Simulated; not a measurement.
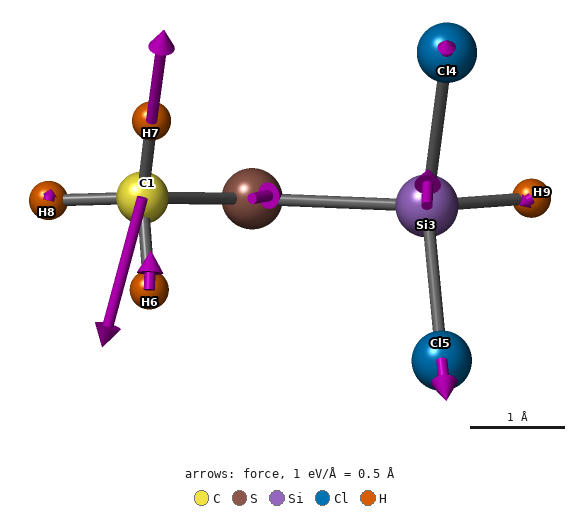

Starting geometry of CH4Cl2SSi (coarse preliminary run) with the computed forces as purple arrows. Style: ball-and-stick. Shown face on.

The start comes from a force field.

These are results of an electronic-structure code, RKS PBE-D4/def2-SVP, not measurements. Settings: force threshold 0.03 eV/Å; at most 200 steps.

Q: What follows when this structure is relaxed?

A: It isn't relaxed: the largest force vector, on the C atom, is 3.39 eV/Å. The final displacements follow the starting forces only in part (cosine between the two patterns 0.45). The largest move after the best rigid fit is that of a Cl atom, 0.081 Å. Largest moves by element: Cl 0.081 Å, S 0.074 Å, H 0.068 Å, C 0.047 Å, Si 0.043 Å. Among the contacts that change: C–H 1.042 → 1.107 Å, Cl–Si 2.023 → 2.079 Å, C–S 1.790 → 1.839 Å, C–H 1.136 → 1.107 Å. Among the angles between lasting bonds that change: H–C–H 104.1° → 109.4°, Cl–Si–H 106.2° → 109.8°, C–S–Si 102.4° → 99.3°. Over 3 accepted moves (4 points after the start) the energy falls by 4.11 kcal/mol. The largest force component goes from 2.4 to 0.025 eV/Å. The line search rejected the trial step at point 2 of the run, counted from 0.

Timing: the run behind this (9 atoms in its input) took 22 s on 2 threads (processor not recorded). Command: `dft run in.yaml --threads 2 --pin off --events-out ev --progress --plain --max-ram 32768MiB --backend cpu`. The program was a development build.
